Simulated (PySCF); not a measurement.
## Excited-state calculation, with input and output: C₂H₅BrOSi

- system: C₂H₅BrOSi, SMILES C=CO[SiH2]Br
- method: TDDFT PBE0/def2-SVPD, vertical, gas phase, core orbitals frozen in the response (PySCF 2.14.0)

The geometry comes from this level: GFN2-xTB.

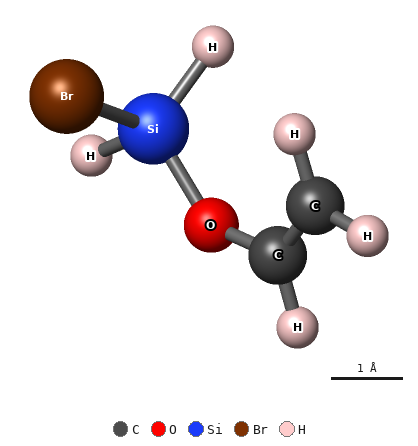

The structure as given in the input (ball-and-stick view, seen at a tilt). Bond lengths as drawn: Br–Si 2.21 Å, C–C 1.32 Å, C–H 1.07 to 1.08 Å, C–O 1.35 Å, H–Si 1.44 to 1.45 Å and O–Si 1.61 Å.

## Input file
```
{"job": {"kind": "uv", "xc": "PBE0", "basis": "def2-SVPD", "nstates": 6, "ntriplets": 2}, "charge": 0, "multiplicity": 1}
C     -1.578790     0.455078     0.333495
C     -0.946952     0.253918    -0.806822
O      0.320751    -0.188111    -0.941300
Si     1.507329    -0.612500     0.066288
Br     2.106597     1.102916     1.328205
H     -1.110585     0.280411     1.286942
H     -2.589905     0.814211     0.341243
H     -1.405069     0.433402    -1.771661
H      1.129673    -1.652407     1.008444
H      2.575835    -0.882262    -0.867362
```

The first line tells a small driver script what to run in PySCF; the rest is the geometry in Å.

Launched with:
```bash
OMP_NUM_THREADS=1 python <driver script> task.json out
```

## Output
```
coarse grid: 41648 points
cycle   1  E = -3016.9688726873  dE = -4.609e-01  |g| = 5.879e-01  |ddm| = 4.480e+00
cycle   2  E = -3016.8986593014  dE =  7.021e-02  |g| = 8.448e-01  |ddm| = 1.528e+00
cycle   3  E = -3017.0358534578  dE = -1.372e-01  |g| = 1.041e-01  |ddm| = 8.905e-01
cycle   4  E = -3017.0376665998  dE = -1.813e-03  |g| = 4.962e-02  |ddm| = 1.734e-01
cycle   5  E = -3017.0382949556  dE = -6.284e-04  |g| = 1.041e-02  |ddm| = 6.289e-02
cycle   6  E = -3017.0383189856  dE = -2.403e-05  |g| = 3.942e-03  |ddm| = 1.712e-02
cycle   7  E = -3017.0383226895  dE = -3.704e-06  |g| = 3.288e-04  |ddm| = 5.183e-03
final grid: 85488 points
cycle   8  E = -3017.0382977424  dE = -5.539e-08  |g| = 3.326e-04  |ddm| = 6.069e-03
cycle   9  E = -3017.0382977218  dE =  2.067e-08  |g| = 4.395e-04  |ddm| = 1.088e-03
cycle  10  E = -3017.0382977684  dE = -4.667e-08  |g| = 7.348e-05  |ddm| = 5.633e-04
cycle  11  E = -3017.0382977698  dE = -1.314e-09  |g| = 1.235e-05  |ddm| = 9.710e-05
cycle  12  E = -3017.0382977698  dE = -3.092e-11  |g| = 4.338e-06  |ddm| = 2.321e-05
```

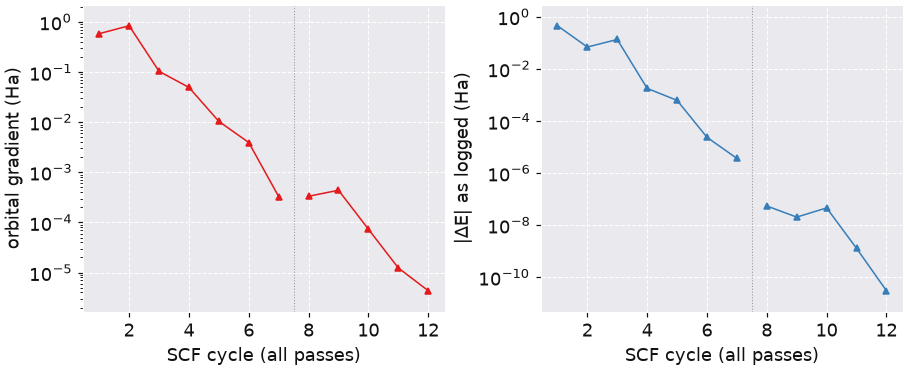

Convergence of the self-consistent field: orbital gradient and size of the energy change against the SCF cycle. The dotted line marks the change from a coarse to the final integration grid. The first 7 cycles use a coarse grid, the final grid takes over at cycle 8, and the field converges after 12 cycles in all.

```
converged SCF energy = -3017.0382977698

Static polarisability (au): isotropic 73.335, principal 62.349 76.714 80.943

Singlet excitations
state   eV       nm        f      main configurations
  1   6.2558    198.2   0.06546   H->L 0.90
  2   6.4568    192.0   0.01147   H->L+1 0.91
  3   6.9160    179.3   0.01855   H-1->L 0.94
  4   7.0091    176.9   0.02177   H->L+2 0.48, H->L+3 0.43
  5   7.1548    173.3   0.04108   H-2->L 0.93
  6   7.3106    169.6   0.04009   H-1->L+1 0.59, H->L+3 0.14, H->L+4 0.11

Triplet excitations (Tamm-Dancoff, eV): 4.3709 6.2987
```

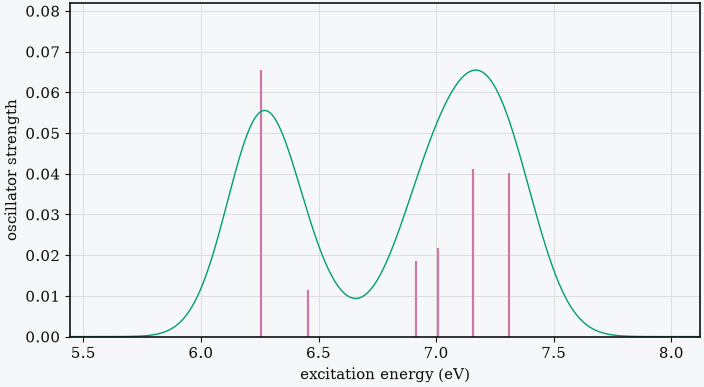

Computed excitations as sticks (degenerate states added up, dark ones marked on the axis), with a Gaussian envelope of 0.35 eV full width at half maximum, scaled to the tallest. Of the 6 states the lowest lies at 6.26 eV (f = 0.065); the strongest line is at 6.26 eV, or 198 nm (f = 0.065).

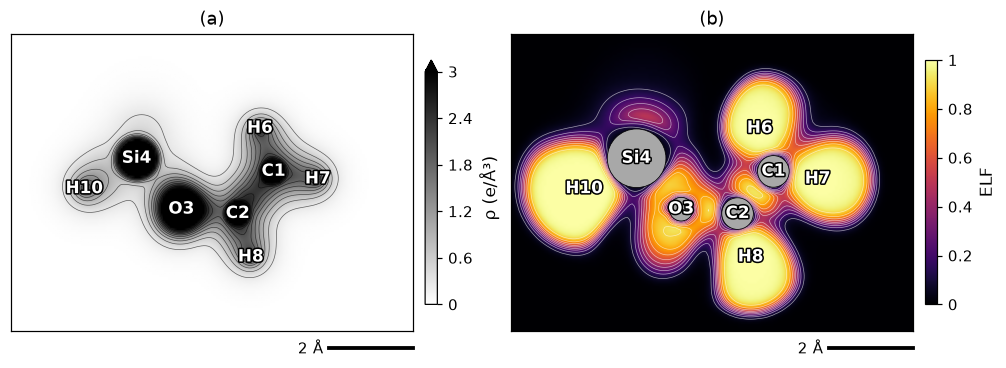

(a) electron density; (b) ELF on the plane of atoms C1, C2 and O3. Grey discs, where drawn, cover atomic cores. The section cuts through C, O, Si and H sites. C–C (1.32 Å): ρ is about 2.4 e/Å³ halfway; the ELF peaks at about 0.95 between the atoms; a multiple bond by its length, whose ELF region spreads away from the axis.

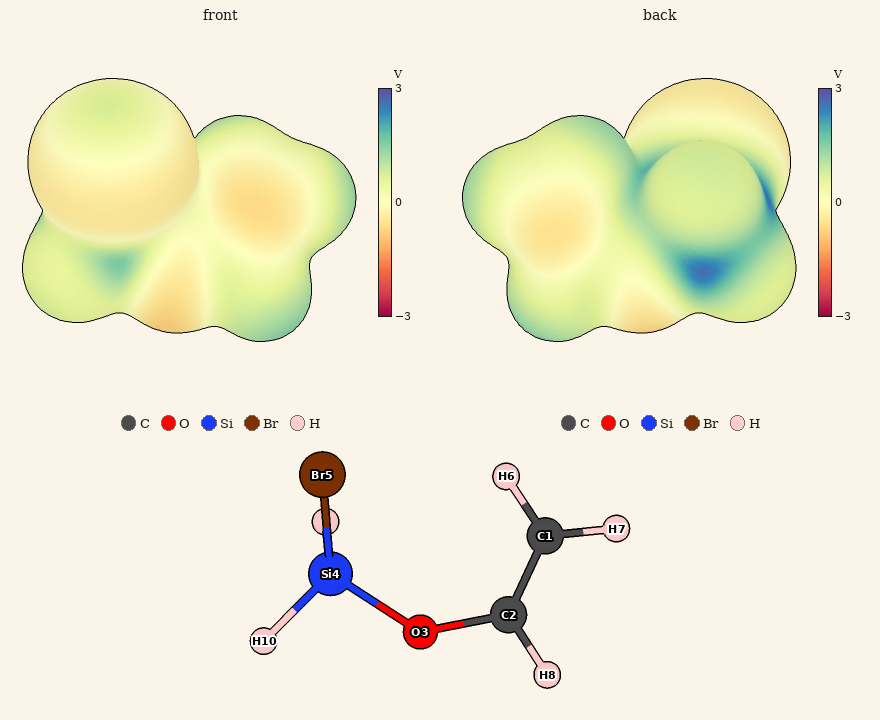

The molecular electrostatic potential painted on the density surface at 0.004 e/bohr³, seen face on and from behind; red is negative and blue positive. The bare structure is drawn below in the same view.

## Key numbers

| quantity | value |
| --- | --- |
| outcome | converged |
| total energy | −3017.038298 hartree |
| HOMO | −7.38 eV |
| LUMO | −0.21 eV |
| dipole moment | 1.34 D |
| mean polarisability | 73.34 a.u. |
| lowest singlet excitation | 6.26 eV |
| hardware | 1 CPU thread, shared host |
| wall time | 21 s |
| peak memory | 0.74 GiB |

## Notes

Spin–orbit coupling is left out, which matters for the heavy atoms.

Hardware used: one thread of Arm Neoverse V1. The machine was shared with other jobs.
